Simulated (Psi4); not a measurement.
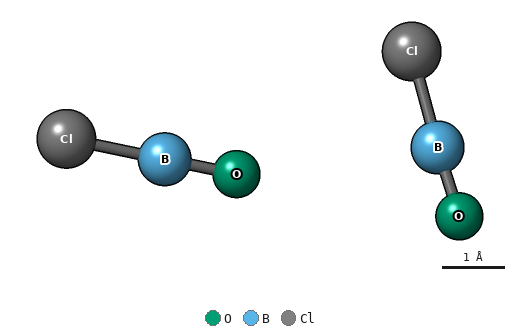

*The input geometry (ball-and-stick view, seen on its broad side).*

Bond lengths as drawn: B–Cl 1.63 to 1.64 Å and B–O 1.19 Å.

# Run report: B2Cl2O2, interaction calculation (part 1 of 2)

The run: interaction calculation of B2Cl2O2, SMILES O=BCl.O=BCl. Method and program: MP2/jun-cc-pVDZ, RHF (Psi4 1.11).

The geometry comes from this level: GFN2-xTB.

The input (input.dat):
```
memory 1600 mb

molecule m {
  0 1
  O      0.079610    -0.665530    -0.610330
  B     -0.735370    -1.341540    -1.163330
  Cl    -1.851980    -2.264980    -1.920270
  --
  0 1
  O      2.008140     1.059920     2.093480
  B      1.119410     1.634450     1.542780
  Cl    -0.092520     2.475950     0.834390
  symmetry c1
  no_reorient
  no_com
}

set globals {
  basis jun-cc-pVDZ
  freeze_core true
}

energy('mp2', bsse_type='nocp')
print_variables()
```

Run on 1 thread of Intel Xeon (Granite Rapids), 160 GiB of memory available, shared host.

Run as:
```bash
psi4 -n 1 input.dat output.dat
```

Output:
```
Psi4 1.11 release

  //>>>>>>>>>>>>>>>>>>>>>>>>>>>>>>>>>>>//
  //   ManyBody Setup: N-Body Levels 2 //
  //<<<<<<<<<<<<<<<<<<<<<<<<<<<<<<<<<<<//

    Model chemistry "(auto)" (§A):          3
        Number of 1-body computations:      2 (nocp: 2, cp: 0, vmfc_compute: 0)
        Number of 2-body computations:      1 (nocp: 1, cp: 0, vmfc_compute: 0)

    -----------------------------------------------------------------------
                               Psi4 1.11 release

    h
    h
    h

    -----------------------------------------------------------------------

    Memory:     1.5 GiB
    Threads:    1
                ecpint, einsums, f̶o̶r̶t̶e̶, gauxc, gcp, g̶d̶m̶a̶, geometric, g̶p̶u̶_̶d̶f̶c̶c̶,
                i̶n̶t̶e̶g̶r̶a̶t̶o̶r̶x̶x̶, i̶p̶i̶, libefp, m̶d̶i̶, m̶p̶2̶d̶, m̶r̶c̶c̶, ooo,
                o̶p̶e̶n̶f̶e̶r̶m̶i̶o̶n̶p̶s̶i̶4̶, pcmsolver, p̶s̶i̶4̶f̶o̶c̶k̶c̶i̶, p̶s̶i̶x̶a̶s̶,
                p̶y̶e̶i̶n̶s̶u̶m̶s̶, r̶e̶s̶p̶, s̶i̶m̶i̶n̶t̶, s̶n̶s̶m̶p̶2̶,
                v̶2̶r̶d̶m̶_̶c̶a̶s̶s̶c̶f̶

    SCF Algorithm Type (re)set to DF.

   => Loading Basis Set <=

    Name: JUN-CC-PVDZ
    Role: ORBITAL
    Keyword: BASIS

         ---------------------------------------------------------
                                   SCF
                              RHF Reference
                        1 Threads,   1525 MiB Core
         ---------------------------------------------------------

  ==> Geometry <==

    Molecular point group: c1
    Full point group: C1

    Geometry (in Bohr), charge = 0, multiplicity = 1:

       Center              X                  Y                   Z               Mass
    ------------   -----------------  -----------------  -----------------  -----------------
         O            0.150441096848    -1.257669428276    -1.153356546151    15.994914619570
         B           -1.389647900878    -2.535143186347    -2.198375093529    11.009305360000
         CL          -3.499734989825    -4.280191879640    -3.628784386933    34.968852682000

  Running in c1 symmetry.

  Rotational constants: A =      3.05491  B =      0.03537  C =      0.03497 [cm^-1]
  Rotational constants: A =  91584.01512  B =   1060.45056  C =   1048.31217 [MHz]
  Nuclear repulsion =   70.670108575856460

  Charge       = 0
  Multiplicity = 1
  Electrons    = 30
  Nalpha       = 15
  Nbeta        = 15

  ==> Algorithm <==

  SCF Algorithm Type is DF.
  DIIS enabled.
  MOM disabled.
  Fractional occupation disabled.
  Guess Type is SAD.
  Energy threshold   = 1.00e-08
  Density threshold  = 1.00e-08
  Integral threshold = 1.00e-12

  ==> Primary Basis <==

  Basis Set: JUN-CC-PVDZ
    Blend: JUN-CC-PVDZ
    Number of shells: 26
    Number of basis functions: 58
    Number of Cartesian functions: 61
    Spherical Harmonics?: true
    Max angular momentum: 2

   => Loading Basis Set <=

    Name: (JUN-CC-PVDZ AUX)
    Role: JKFIT
    Keyword: DF_BASIS_SCF

  ==> Integral Setup <==

  DFHelper Memory: AOs need 0.008 GiB; user supplied 1.118 GiB.
  SCF_SUBTYPE=INCORE selected. In-core MEM_DF algorithm will be used.
  Using in-core AOs.

  ==> MemDFJK: Density-Fitted J/K Matrices <==

    J tasked:                   Yes
    K tasked:                   Yes
    wK tasked:                   No
    Memory [MiB]:              1144
    Algorithm:                 Core
    Schwarz Cutoff:           1E-12
    Mask sparsity (%):       0.0000
    Fitting Condition:        1E-10

   => Auxiliary Basis Set <=

  Basis Set: (JUN-CC-PVDZ AUX)
    Blend: JUN-CC-PVDZ-JKFIT
    Number of shells: 93
    Number of basis functions: 279
    Number of Cartesian functions: 322
    Spherical Harmonics?: true
    Max angular momentum: 3

  Minimum eigenvalue in the overlap matrix is 1.0798567758E-03.
  Reciprocal condition number of the overlap matrix is 2.0692165904E-04.
    Using symmetric orthogonalization.

  ==> Pre-Iterations <==

  SCF Guess: Superposition of Atomic Densities via on-the-fly atomic UHF (no occupation information).

   -------------------------
    Irrep   Nso     Nmo
   -------------------------
     A         58      58
   -------------------------
    Total      58      58
   -------------------------

  ==> Iterations <==

                           Total Energy        Delta E     RMS |[F,P]|

   @DF-RHF iter SAD:  -558.39673176898293   -5.58397e+02   0.00000e+00
   @DF-RHF iter   1:  -559.00538106913518   -6.08649e-01   9.78719e-03 DIIS/ADIIS
   @DF-RHF iter   2:  -559.03759157548313   -3.22105e-02   9.04160e-03 DIIS/ADIIS
   @DF-RHF iter   3:  -559.14109546063310   -1.03504e-01   4.12039e-04 DIIS/ADIIS
   @DF-RHF iter   4:  -559.14172791676970   -6.32456e-04   1.29763e-04 DIIS/ADIIS
   @DF-RHF iter   5:  -559.14179546459002   -6.75478e-05   4.46496e-05 DIIS
   @DF-RHF iter   6:  -559.14180478479511   -9.32021e-06   1.06092e-05 DIIS
   @DF-RHF iter   7:  -559.14180517173941   -3.86944e-07   2.57927e-06 DIIS
   @DF-RHF iter   8:  -559.14180519199977   -2.02604e-08   6.05159e-07 DIIS
   @DF-RHF iter   9:  -559.14180519320144   -1.20167e-09   9.48565e-08 DIIS
   @DF-RHF iter  10:  -559.14180519324600   -4.45652e-11   1.79195e-08 DIIS
   @DF-RHF iter  11:  -559.14180519324736   -1.36424e-12   3.94217e-09 DIIS
  Energy and wave function converged.

  ==> Post-Iterations <==

    Orbital Energies [Eh]
    ---------------------

    Doubly Occupied:

       1A   -104.904238     2A    -20.568574     3A    -10.634491
       4A     -8.102175     5A     -8.098709     6A     -8.098709
       7A     -7.705382     8A     -1.342141     9A     -1.197356
      10A     -0.690237    11A     -0.629778    12A     -0.579210
      13A     -0.579210    14A     -0.499595    15A     -0.499595

    Virtual:

      16A      0.037681    17A      0.055880    18A      0.055880
      19A      0.066003    20A      0.123994    21A      0.150706
      22A      0.150706    23A      0.177755    24A      0.177756
      25A      0.202397    26A      0.238032    27A      0.271861
      28A      0.271861    29A      0.280019    30A      0.356844
      31A      0.537813    32A      0.570265    33A      0.570266
      34A      0.705041    35A      0.768887    36A      0.768887
      37A      0.789638    38A      0.789639    39A      0.878878
      40A      0.935624    41A      0.935625    42A      1.003357
      43A      1.003357    44A      1.105688    45A      1.267866
      46A      1.411793    47A      1.411793    48A      1.511333
      49A      1.517542    50A      1.517545    51A      1.664394
      52A      2.162076    53A      2.465197    54A      3.010093
      55A      3.010093    56A      3.429471    57A      3.429472
      58A      4.003038

    Final Occupation by Irrep:
              A
    DOCC [    15 ]
    NA   [    15 ]
    NB   [    15 ]

  @DF-RHF Final Energy:  -559.14180519324736

   => Energetics <=

    Nuclear Repulsion Energy =             70.6701085758564602
    One-Electron Energy =                -911.3650264847901781
    Two-Electron Energy =                 281.5531127156863249
    Total Energy =                       -559.1418051932473645

Computation Completed

Properties will be evaluated at   0.000000,   0.000000,   0.000000 [a0]

Properties computed using the SCF density matrix

 Multipole Moments:

 ------------------------------------------------------------------------------------
     Multipole            Electronic (a.u.)      Nuclear  (a.u.)        Total (a.u.)
 ------------------------------------------------------------------------------------

 L = 1.  Multiply by 2.5417464519 to convert [e a0] to [Debye]
 Dipole X            :         64.3889294          -65.2402056           -0.8512761
 Dipole Y            :         94.7939321          -95.5003333           -0.7064013
 Dipole Z            :         81.3303589          -81.9080624           -0.5777035
 Magnitude           :                                                    1.2479644

 ------------------------------------------------------------------------------------

	total time  =          1 seconds =       0.02 minutes

  //>>>>>>>>>>>>>>>>>>>>>>>>>>>>>>>>>>>//
  //               DFMP2               //
  //<<<<<<<<<<<<<<<<<<<<<<<<<<<<<<<<<<<//

   => Loading Basis Set <=

    Name: (JUN-CC-PVDZ AUX)
    Role: RIFIT
    Keyword: DF_BASIS_MP2

	 --------------------------------------------------------
	                          DF-MP2
	      2nd-Order Density-Fitted Moller-Plesset Theory
	              RMP2 Wavefunction,   1 Threads

	 --------------------------------------------------------

   => Auxiliary Basis Set <=

  Basis Set: (JUN-CC-PVDZ AUX)
    Blend: JUN-CC-PVDZ-RI
    Number of shells: 69
    Number of basis functions: 215
    Number of Cartesian functions: 252
    Spherical Harmonics?: true
    Max angular momentum: 3

	 --------------------------------------------------------
	                 NBF =    58, NAUX =   215
	 --------------------------------------------------------
	   CLASS    FOCC     OCC    AOCC    AVIR     VIR    FVIR
	   PAIRS       7      15       8      43      43       0
	 --------------------------------------------------------

	-----------------------------------------------------------
	 ==================> DF-MP2 Energies <====================
	-----------------------------------------------------------
	 Reference Energy          =    -559.1418051932473645 [Eh]
	 Singles Energy            =      -0.0000000000000000 [Eh]
	 Same-Spin Energy          =      -0.1099059988124008 [Eh]
	 Opposite-Spin Energy      =      -0.2874295074398677 [Eh]
	 Correlation Energy        =      -0.3973355062522684 [Eh]
	 Total Energy              =    -559.5391406994996260 [Eh]
	-----------------------------------------------------------
	 ================> DF-SCS-MP2 Energies <==================
	-----------------------------------------------------------
	 SCS Same-Spin Scale       =       0.3333333333333333 [-]
	 SCS Opposite-Spin Scale   =       1.2000000000000000 [-]
	 SCS Same-Spin Energy      =      -0.0366353329374669 [Eh]
	 SCS Opposite-Spin Energy  =      -0.3449154089278412 [Eh]
	 SCS Correlation Energy    =      -0.3815507418653081 [Eh]
	 SCS Total Energy          =    -559.5233559351127042 [Eh]
	-----------------------------------------------------------

	total time  =          0 seconds =       0.00 minutes

    Psi4 run time: 0:00:00.68

    -----------------------------------------------------------------------
                               Psi4 1.11 release

    h
    h
    h

    -----------------------------------------------------------------------

    Memory:     1.5 GiB
    Threads:    1
                ecpint, einsums, f̶o̶r̶t̶e̶, gauxc, gcp, g̶d̶m̶a̶, geometric, g̶p̶u̶_̶d̶f̶c̶c̶,
                i̶n̶t̶e̶g̶r̶a̶t̶o̶r̶x̶x̶, i̶p̶i̶, libefp, m̶d̶i̶, m̶p̶2̶d̶, m̶r̶c̶c̶, ooo,
                o̶p̶e̶n̶f̶e̶r̶m̶i̶o̶n̶p̶s̶i̶4̶, pcmsolver, p̶s̶i̶4̶f̶o̶c̶k̶c̶i̶, p̶s̶i̶x̶a̶s̶,
                p̶y̶e̶i̶n̶s̶u̶m̶s̶, r̶e̶s̶p̶, s̶i̶m̶i̶n̶t̶, s̶n̶s̶m̶p̶2̶,
                v̶2̶r̶d̶m̶_̶c̶a̶s̶s̶c̶f̶

    SCF Algorithm Type (re)set to DF.

  ==> Geometry <==

    Molecular point group: c1
    Full point group: C1

    Geometry (in Bohr), charge = 0, multiplicity = 1:

       Center              X                  Y                   Z               Mass
    ------------   -----------------  -----------------  -----------------  -----------------
         O            3.794834621577     2.002958514895     3.956103849124    15.994914619570
         B            2.115378322099     3.088662865754     2.915431671834    11.009305360000
         CL          -0.174837461127     4.678867400327     1.576768581821    34.968852682000

  Running in c1 symmetry.

  Rotational constants: A =      0.18170  B =      0.04578  C =      0.03657 [cm^-1]
  Rotational constants: A =   5447.19787  B =   1372.49558  C =   1096.27612 [MHz]
  Nuclear repulsion =   70.665060152398183

  Charge       = 0
  Multiplicity = 1
  Electrons    = 30
  Nalpha       = 15
  Nbeta        = 15

   => Auxiliary Basis Set <=

  Basis Set: (JUN-CC-PVDZ AUX)
    Blend: JUN-CC-PVDZ-JKFIT
    Number of shells: 93
    Number of basis functions: 279
    Number of Cartesian functions: 322
    Spherical Harmonics?: true
    Max angular momentum: 3

  Minimum eigenvalue in the overlap matrix is 1.0808532696E-03.
  Reciprocal condition number of the overlap matrix is 2.0711319460E-04.
    Using symmetric orthogonalization.

  ==> Iterations <==

                           Total Energy        Delta E     RMS |[F,P]|
```

The Psi4 run behind this (6 atoms in its input) needed 5.4 s on one thread of Intel Xeon 6975P-C (Granite Rapids). The machine was shared with other jobs.
